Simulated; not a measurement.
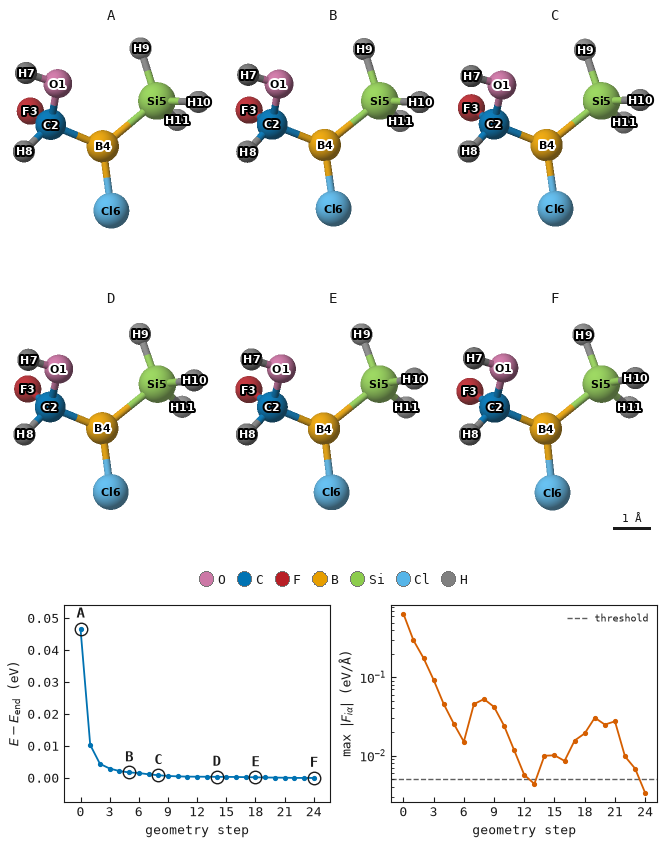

Frames of a relaxation of CH5BClFOSi, marked on the history of the run. Style: ball-and-stick. Shown at a tilt.

The start comes from PBE-D4/def2-SVP.

Level of theory: RKS PBE0-D4/def2-TZVP. Settings: force threshold 0.005 eV/Å; at most 150 steps.

Question: Describe the path.

Answer: The energy falls by 0.047 eV in 24 geometry steps. Largest force component: 0.65 eV/Å at the start, 0.0033 eV/Å at the end. The forces were under the threshold at step 13 (counted from 0), but the run went on from there. The largest moves after the best rigid fit, 0.30 Å, are those of H10 and H11. Largest moves by element: H 0.30 Å, Cl 0.18 Å, F 0.17 Å, B 0.10 Å, O 0.07 Å, Si 0.03 Å. Among the contacts that change: C2–F3 1.430 → 1.404 Å, C2–H8 1.117 → 1.097 Å, Si5–H10 1.510 → 1.490 Å, Si5–H9 1.502 → 1.484 Å. Bond angles that change, for instance: F3–C2–B4 100.8° → 104.7°. Cost: 2.3 min on 4 threads of Arm Neoverse V1, on a shared host. From step 0 to 5: F3 moves most (0.10 Å), energy −0.045 eV. From step 5 to 8: H9 moves most (0.09 Å), energy −0.001 eV. From step 8 to 14: H atoms move most (0.10 Å), energy −0.001 eV. From step 14 to 18: Cl6 moves most (0.08 Å), energy 0.000 eV. From step 18 to 24: Cl6 moves most (0.08 Å), energy 0.000 eV.

| step | E − E(0), eV | largest force component, eV/Å |
| --- | --- | --- |
| 0 | 0.0000 | 0.6496 |
| 1 | -0.0364 | 0.2971 |
| 2 | -0.0423 | 0.1762 |
| 3 | -0.0438 | 0.0928 |
| 4 | -0.0446 | 0.0457 |
| 5 | -0.0450 | 0.0256 |
| 6 | -0.0452 | 0.0151 |
| 7 | -0.0456 | 0.0454 |
| 8 | -0.0459 | 0.0528 |
| 9 | -0.0461 | 0.0419 |
| 10 | -0.0462 | 0.0240 |
| 11 | -0.0463 | 0.0117 |
| 12 | -0.0463 | 0.0057 |
| 13 | -0.0463 | 0.0044 |
| 14 | -0.0464 | 0.0100 |
| 15 | -0.0464 | 0.0101 |
| 16 | -0.0464 | 0.0086 |
| 17 | -0.0465 | 0.0156 |
| 18 | -0.0465 | 0.0192 |
| 19 | -0.0466 | 0.0305 |
| 20 | -0.0466 | 0.0249 |
| 21 | -0.0467 | 0.0274 |
| 22 | -0.0467 | 0.0098 |
| 23 | -0.0467 | 0.0068 |
| 24 | -0.0467 | 0.0033 |
